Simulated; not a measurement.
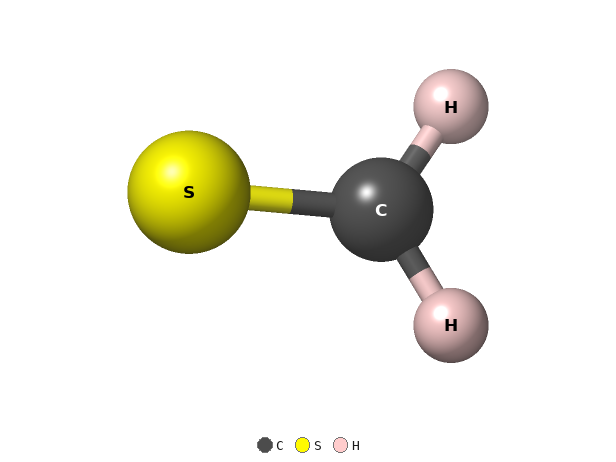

Charge +1, doublet. Geometry: the geometry of the neutral molecule. Method: UKS B2PLYP (frozen core)/def2-TZVPP.

Question: Give the ⟨S²⟩ of the determinant at this level.

Answer: 0.782.

Run time: a run of the calculation behind this (4 atoms in its input) took 2.3 s of wall time on 2 threads of Arm Neoverse V1. The host was shared, so the time is rough. The program was a development build.
